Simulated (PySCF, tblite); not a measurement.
# I₃−: geometry, vibrations, single-point energies

What do calculations give for the geometry, vibrations, single-point energies of I₃− (`I[I-]I`)?

Computed with tblite 0.8.0 and PySCF 2.14.0 and routines of our own; the level stands in each step. Atoms count from 0.

4 further runs of the same task are left out: 4 for a known fault of the program.

## 1. The starting structure

3 atoms, charge -1, multiplicity 1; geometry from: start built from the parent or by distance geometry.

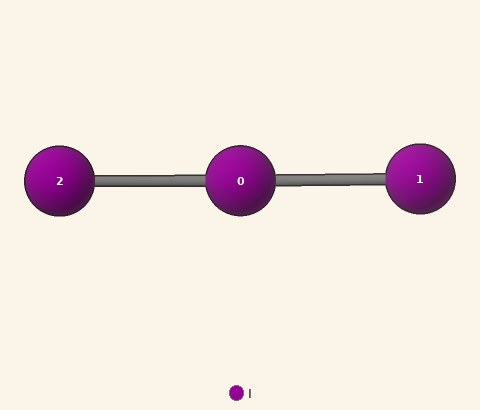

The starting geometry (iodine purple).

## 2. Relaxing the molecule with GFN2-xTB

What the job is given:

```
{"job": {"kind": "relax", "xc": "GFN2-xTB", "basis": "xTB"}, "charge": -1, "multiplicity": 1}
I      0.012300    -0.008400    -0.002100
I     -0.027500    -0.013800     2.933100
I      0.038200     0.017200    -2.956000
```

Launch:

```console
> OMP_NUM_THREADS=1 python redox_run.py task.json out
```

The driver reads the jobs from task.json and runs them one after another.

Standard output:

```text
step      E/eV     max force
  0    -320.37952    0.110
  1    -320.37978    0.099
  2    -320.38088    0.012
  3    -320.38088    0.011
  4    -320.38089    0.010
```

Along the way:

```
step  energy from step 0 (eV)  largest force (eV/Å)
   0                   0.0000                0.1102
   1                  -0.0003                0.0992
   2                  -0.0014                0.0124
   3                  -0.0014                0.0112
   4                  -0.0014                0.0096
```

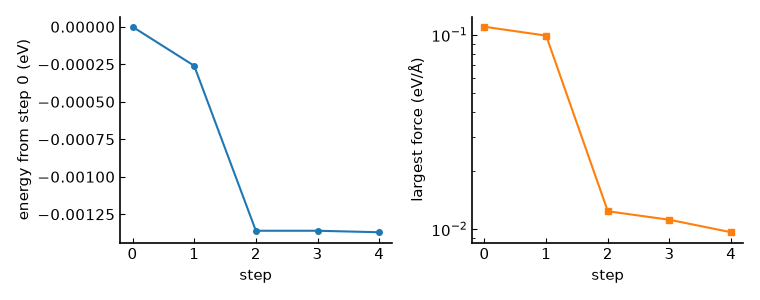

Energy and largest force along the relaxation.

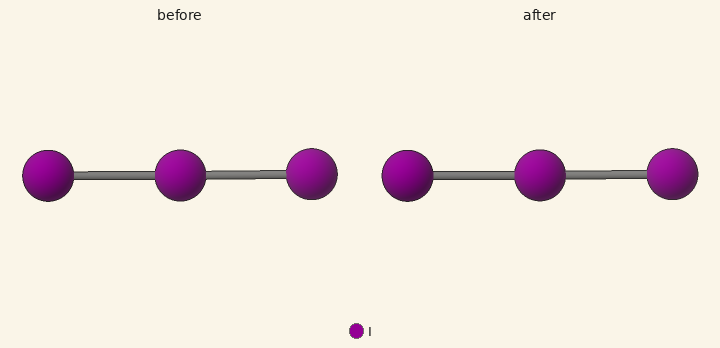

The geometry before (left) and after (right).

Close pairs (by a distance rule), those that changed most:

```csv
bond,before (Å),after (Å),change (Å)
I0–I1,2.935,2.958,+0.022
I0–I2,2.954,2.959,+0.005
```

The final coordinates are the input of the step that follows.

## 3. Harmonic vibrations with GFN2-xTB

What the job is given:

```
{"job": {"kind": "ir", "xc": "GFN2-xTB", "basis": "xTB"}, "charge": -1, "multiplicity": 1}
I      0.010690    -0.006051    -0.007903
I     -0.026908    -0.015069     2.949423
I      0.039180     0.016044    -2.966627
```

Standard output:

```text
mode    cm-1     km/mol
  1      61.3      6.07
  2      61.3      6.06
  3     108.6    442.95
  4     122.0      0.02
ZPE 2.112  H(298)-E 18.756  G(298)-E -78.051 kJ/mol  S 324.69 J/(mol K)
```

The strongest bands and the atoms that carry them (share of the mass-weighted mode):

| cm⁻¹ | km/mol | atoms |
| --- | --- | --- |
| 61 | 6.1 | I0 67 %, I1 17 %, I2 17 % |
| 61 | 6.1 | I0 67 %, I1 17 %, I2 17 % |
| 109 | 442.9 | I0 67 %, I2 17 %, I1 16 % |

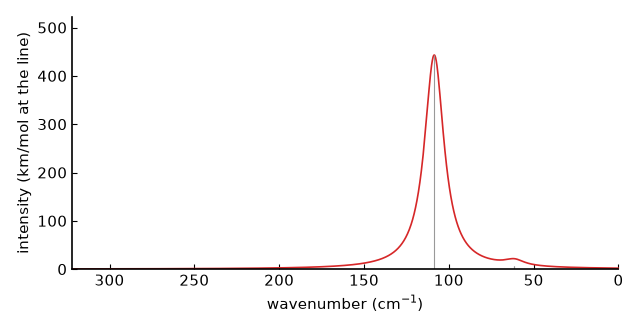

The infrared spectrum from these modes, unscaled. Lines are broadened to a width of 14 cm⁻¹ (Lorentzian).

## 4. Optimising the geometry at BP86-D3(BJ)/ma-def2-SVP

What the job is given:

```
{"job": {"xc": "BP86", "basis": "ma-def2-SVP", "d3": "d3bj", "grid": 1, "kind": "geom"}, "charge": -1, "multiplicity": 1}
I      0.010690    -0.006051    -0.007903
I     -0.026908    -0.015069     2.949423
I      0.039180     0.016044    -2.966627
```

Standard output:

```text
step   0  E = -893.68397894  max force = 0.005199
step   1  E = -893.68440533  max force = 0.001182
step   2  E = -893.68445707  max force = 0.000488
step   3  E = -893.68411796  max force = 0.003483
step   4  E = -893.68428617  max force = 0.001993
step   5  E = -893.68440775  max force = 0.001363
step   6  E = -893.68442750  max force = 0.000953
step   7  E = -893.68444129  max force = 0.000349
step   8  E = -893.68444219  max force = 0.000046
step   9  E = -893.68444221  max force = 0.000045
optimisation converged
```

It took 38 s on 1 thread of AMD EPYC 9R45, shared host.

Along the way: (the energy doesn't fall at every step)

```
step  energy from step 0 (eV)  largest force component (eV/Å)
   0                   0.0000                          0.2673
   1                  -0.0116                          0.0608
   2                  -0.0130                          0.0251
   3                  -0.0038                          0.1791
   4                  -0.0084                          0.1025
   5                  -0.0117                          0.0701
   6                  -0.0122                          0.0490
   7                  -0.0126                          0.0179
   8                  -0.0126                          0.0024
   9                  -0.0126                          0.0023
```

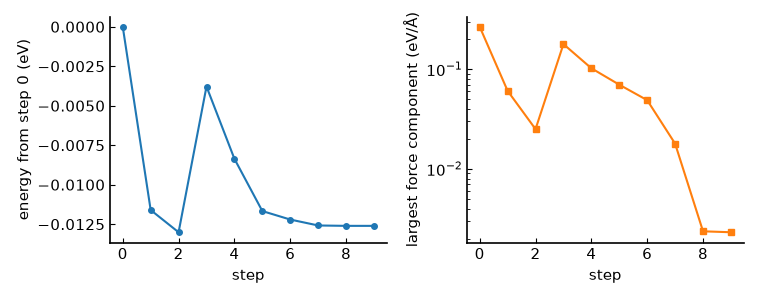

Energy and force, step by step.

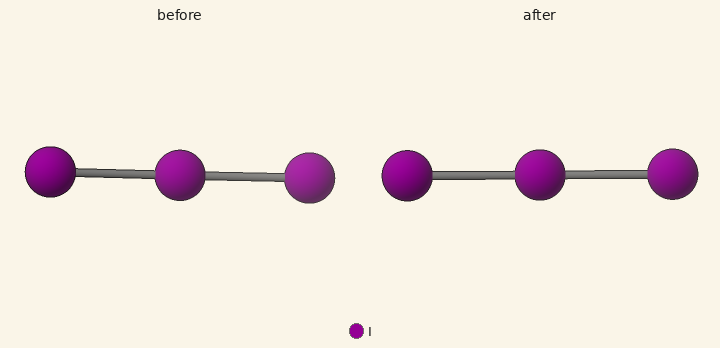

The geometry before (left) and after (right).

Distances of close pairs at the start and the end, largest changes first:

```csv
bond,before (Å),after (Å),change (Å)
I0–I1,2.958,3.006,+0.048
I0–I2,2.959,3.006,+0.047
```

The end geometry stands in the next job.

```csv
at the end point,value
point group (found at 0.08 Å tolerance),Dinfh
"rotational constants (GHz, main isotopes)","0.220, 0.220"
```

## 5. Single point (I3−): B3LYP-D3(BJ)/ma-def2-SVP

Geometry: BP86-D3(BJ)/ma-def2-SVP.

What the job is given:

```
{"job": {"kind": "sp", "xc": "B3LYP", "basis": "ma-def2-SVP", "d3": "d3bj", "grid": 2}, "charge": -1, "multiplicity": 1}
I      0.007675    -0.001739    -0.008465
I     -0.302994    -0.159247     2.977162
I      0.318328     0.155799    -2.994187
```

Standard output:

```text
coarse grid: 24080 points
cycle   1  E = -889.7987022400  dE = -9.158e+01  |g| = 4.754e+00  |ddm| = 1.522e+01
cycle   2  E = -886.5700321737  dE =  3.229e+00  |g| = 4.110e+00  |ddm| = 5.298e+01
cycle   3  E = -892.3279150130  dE = -5.758e+00  |g| = 1.710e+00  |ddm| = 5.228e+01
cycle   4  E = -893.4741936720  dE = -1.146e+00  |g| = 5.037e-01  |ddm| = 3.559e+00
cycle   5  E = -893.5482287997  dE = -7.404e-02  |g| = 1.919e-01  |ddm| = 1.267e+00
cycle   6  E = -893.5585627537  dE = -1.033e-02  |g| = 3.986e-02  |ddm| = 3.643e-01
cycle   7  E = -893.5591170163  dE = -5.543e-04  |g| = 5.163e-03  |ddm| = 7.428e-02
cycle   8  E = -893.5591251889  dE = -8.173e-06  |g| = 2.984e-03  |ddm| = 1.686e-02
final grid: 42136 points
cycle   9  E = -893.5590843624  dE =  1.650e-05  |g| = 6.575e-03  |ddm| = 2.124e-02
cycle  10  E = -893.5589978648  dE =  8.650e-05  |g| = 1.492e-02  |ddm| = 4.811e-02
cycle  11  E = -893.5591049890  dE = -1.071e-04  |g| = 5.427e-04  |ddm| = 3.370e-02
cycle  12  E = -893.5591051078  dE = -1.189e-07  |g| = 5.011e-05  |ddm| = 9.941e-04
cycle  13  E = -893.5591051085  dE = -6.723e-10  |g| = 6.358e-06  |ddm| = 9.730e-05
converged SCF energy = -893.5591051085
```

It took 1.4 s on 1 thread of AMD EPYC 9R45, shared host.

## 6. Single point (I3 radical): B3LYP-D3(BJ)/ma-def2-SVP

Geometry: BP86-D3(BJ)/ma-def2-SVP, that of another charge or spin state.

What the job is given:

```
{"job": {"kind": "sp", "xc": "B3LYP", "basis": "ma-def2-SVP", "d3": "d3bj", "grid": 2}, "charge": 0, "multiplicity": 2}
I      0.007675    -0.001739    -0.008465
I     -0.302994    -0.159247     2.977162
I      0.318328     0.155799    -2.994187
```

Standard output:

```text
final grid: 42136 points
cycle   1  E = -893.3947400404  dE = -7.458e-11  |g| = 1.082e-05  |ddm| = 4.038e-05
converged SCF energy = -893.3947400404
```

Wall time 8.1 s (1 thread of AMD EPYC 9R45, shared host).

## 7. Optimising the geometry with GFN2-xTB

This step treats I₃ radical, labelled `I[I]I` (the label fixes atoms and charge, not where charge and spin sit).

What the job is given:

```
{"job": {"kind": "relax", "xc": "GFN2-xTB", "basis": "xTB"}, "charge": 0, "multiplicity": 2}
I      0.023900    -0.007900    -0.013700
I     -0.313700    -0.150600     2.954100
I      0.335800     0.148200    -2.991000
```

Standard output:

```text
step      E/eV     max force
  0    -311.34023    0.766
  1    -311.35626    0.716
  2    -311.42674    0.409
  3    -311.44246    0.101
  4    -311.44372    0.013
  5    -311.44373    0.010
  6    -311.44374    0.010
  7    -311.44423    0.066
  8    -311.44300    0.216
  9    -311.44427    0.067
 10    -311.44431    0.067
 11    -311.44301    0.073
 12    -311.44462    0.093
 13    -311.44519    0.145
 14    -311.44023    0.496
 15    -311.44504    0.146
 16    -311.44490    0.146
 17    -311.44292    0.080
 18    -311.44723    0.329
 19    -311.43895    0.916
 20    -311.45159    0.392
 21    -311.45772    0.412
 22    -311.44206    0.134
 23    -311.44284    0.123
 24    -311.43306    0.371
 25    -311.39811    1.108
 26    -311.43308    0.368
 27    -311.44876    0.076
 28    -311.43155    0.541
 29    -311.45240    0.158
 30    -311.45270    0.192
 31    -311.45274    0.206
 32    -311.45278    0.209
 33    -311.45284    0.208
 34    -311.45283    0.203
 35    -311.45283    0.208
 36    -311.45283    0.208
 37    -311.45285    0.212
 38    -311.45286    0.217
 39    -311.45292    0.227
 40    -311.45306    0.241
 41    -311.45344    0.262
 42    -311.45436    0.295
 43    -311.45623    0.336
 44    -311.45995    0.387
 45    -311.47033    0.475
 46    -311.48861    0.314
 47    -311.38759    1.533
 48    -311.49820    0.162
 49    -311.50136    0.104
 50    -311.50277    0.027
 51    -311.50284    0.002
```

The steps of the relaxation: (not every step is listed) (the energy doesn't fall at every step)

```
step  energy from step 0 (eV)  largest force (eV/Å)
   0                   0.0000                0.7657
   1                  -0.0160                0.7164
   2                  -0.0865                0.4088
   3                  -0.1022                0.1010
   4                  -0.1035                0.0135
   5                  -0.1035                0.0103
   6                  -0.1035                0.0103
   7                  -0.1040                0.0662
   8                  -0.1028                0.2155
  11                  -0.1028                0.0726
  14                  -0.1000                0.4956
  17                  -0.1027                0.0804
  20                  -0.1114                0.3917
  23                  -0.1026                0.1231
  26                  -0.0928                0.3685
  29                  -0.1122                0.1575
  32                  -0.1125                0.2095
  35                  -0.1126                0.2075
  38                  -0.1126                0.2173
  41                  -0.1132                0.2616
  44                  -0.1197                0.3871
  46                  -0.1484                0.3139
  47                  -0.0474                1.5327
  48                  -0.1580                0.1621
  49                  -0.1611                0.1035
  50                  -0.1625                0.0272
  51                  -0.1626                0.0022
```

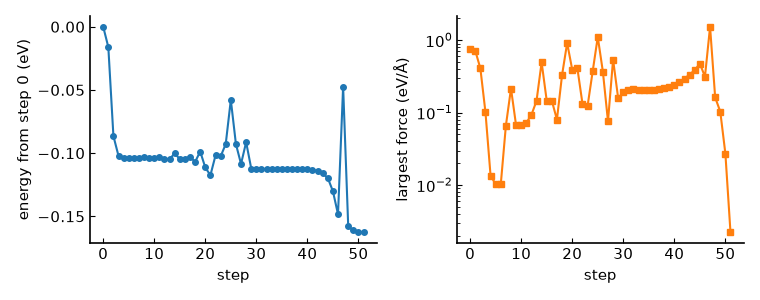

Energy and force, step by step.

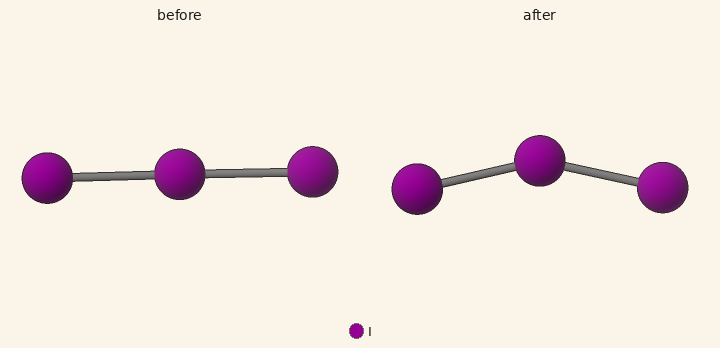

Before and after, at one scale.

Close pairs (by a distance rule), those that changed most:

| bond | before (Å) | after (Å) | change (Å) |
| --- | --- | --- | --- |
| I0–I2 | 2.998 | 2.837 | -0.161 |
| I0–I1 | 2.990 | 2.838 | -0.153 |

The next job starts from the end point, and lists it.

## 8. Harmonic vibrations with GFN2-xTB

What the job is given:

```
{"job": {"kind": "ir", "xc": "GFN2-xTB", "basis": "xTB"}, "charge": 0, "multiplicity": 2}
I      0.386122    -0.183451     0.007171
I     -0.427428    -0.072466     2.723315
I      0.087277     0.245654    -2.781083
```

Standard output:

```text
mode    cm-1     km/mol
  1      52.6      3.71
  2     111.4    265.95
  3     144.1      0.05
ZPE 1.843  H(298)-E 17.524  G(298)-E -86.239 kJ/mol  S 348.02 J/(mol K)
```

The strongest bands and the atoms that carry them (share of the mass-weighted mode):

```csv
cm⁻¹,km/mol,atoms
53,3.7,"I0 56 %, I1 22 %, I2 22 %"
111,265.9,"I0 66 %, I1 17 %, I2 17 %"
```

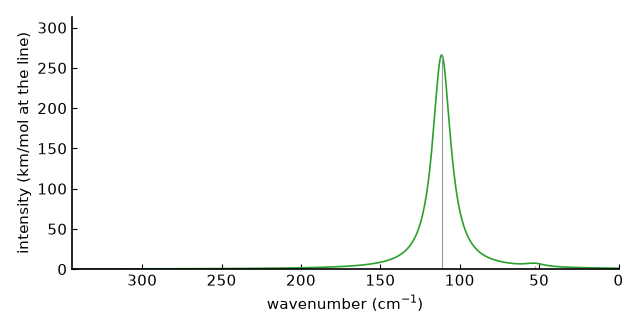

The infrared spectrum from these modes, unscaled. Lines are broadened to a width of 14 cm⁻¹ (Lorentzian).

(Part 1 of 2 ends here.)
